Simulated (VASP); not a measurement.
# Density of states across a Ge(110) slab

A slab of Ge with (110) faces, 18 atoms in 9 layers, relaxed. An r²SCAN calculation by VASP (a plane-wave cutoff of 320 eV and 6 × 4 × 1 k-points). The map gives the density of states of the atoms at each height, an atom.

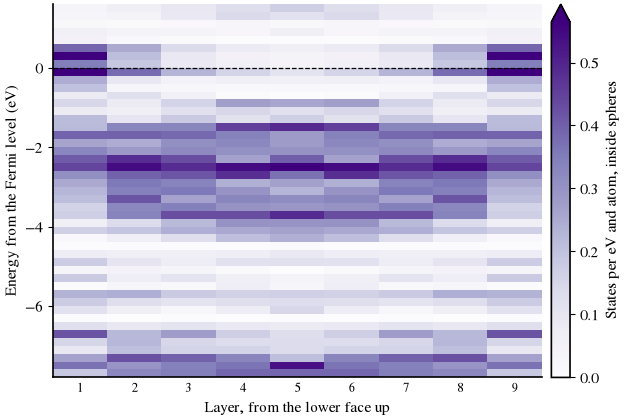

The slab has no gap, though the bulk crystal has one of 0.39 eV in the same calculation: states of the two faces fill it. The atoms at the faces have strong peaks near −0.1 eV and 0.3 eV, where the middle of the slab has far fewer states. Real surfaces can reconstruct in ways that this small, symmetric cell doesn't allow, which can remove such states. r²SCAN gaps are as a rule too small.

The run (VASP, SCF and bands, r2SCAN, Ge, 18 atoms, k-mesh 6×4×1, cutoff 320 eV) took 11 min on 4 MPI ranks of AMD EPYC 7R43 (Zen 3), shared host.
